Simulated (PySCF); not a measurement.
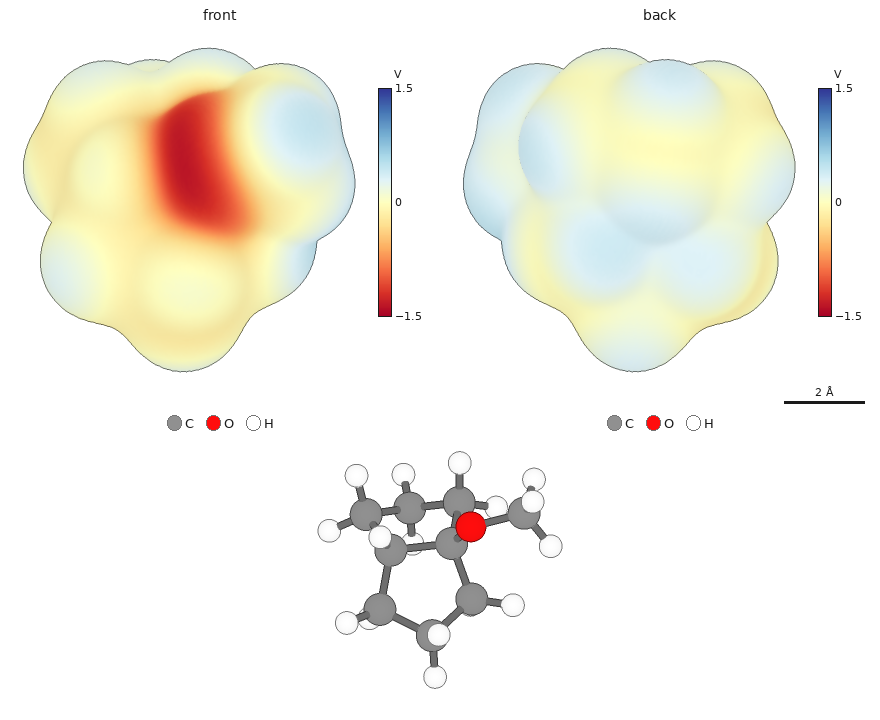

*C9H16O. The molecular electrostatic potential painted on the density surface at 0.001 e/bohr³, seen from the front and from behind; the colour scale runs from red (negative) to blue (positive). The bare structure is drawn below in the same view.*

Geometry: PBE0-D3(BJ)/def2-SVP.

Level of theory: PBE0/pcSseg-1, SCF density, gas phase, non-relativistic (PySCF 2.14.0).

```xyz
26

C     2.4784   -1.3655    0.3459
O     1.2376   -1.0236    0.8803
C     0.4200   -0.1788    0.0900
C     1.0791    1.1623   -0.2672
C    -0.0715    2.1623   -0.2246
C    -0.8556    1.7252    1.0130
C    -0.8241    0.1930    0.9571
C    -2.0275   -0.4715    0.2705
C    -1.4183   -1.5998   -0.5552
C    -0.1627   -0.9428   -1.1126
H     2.9763   -2.0241    1.0721
H     3.1279   -0.4854    0.1794
H     2.4006   -1.9133   -0.6129
H     1.6189    1.1464   -1.2269
H     1.8052    1.4099    0.5258
H    -0.6975    2.0607   -1.1286
H     0.2641    3.2099   -0.1863
H    -0.3369    2.0841    1.9170
H    -1.8797    2.1286    1.0478
H    -0.6659   -0.2491    1.9512
H    -2.7899   -0.8096    0.9883
H    -2.5203    0.2506   -0.4048
H    -1.1296   -2.4353    0.1039
H    -2.0927   -1.9983   -1.3285
H     0.5600   -1.6457   -1.5531
H    -0.4398   -0.2279   -1.9062
```

Where is the surface potential most negative and most positive?

The most negative region (about −1.3 V) lies over O2, the most positive (about +0.5 V) over C1, H11, H13 and H25. O2 is a likely acceptor of a hydrogen bond.

How polar is the molecule by this calculation?

Its dipole moment is 1.10 D.

The PBE0/pcSseg-1 NMR shielding run behind this (26 atoms in its input) took 3 min of wall time on one thread of AMD EPYC, with a peak memory of 1.2 GiB. The host was shared with other jobs.
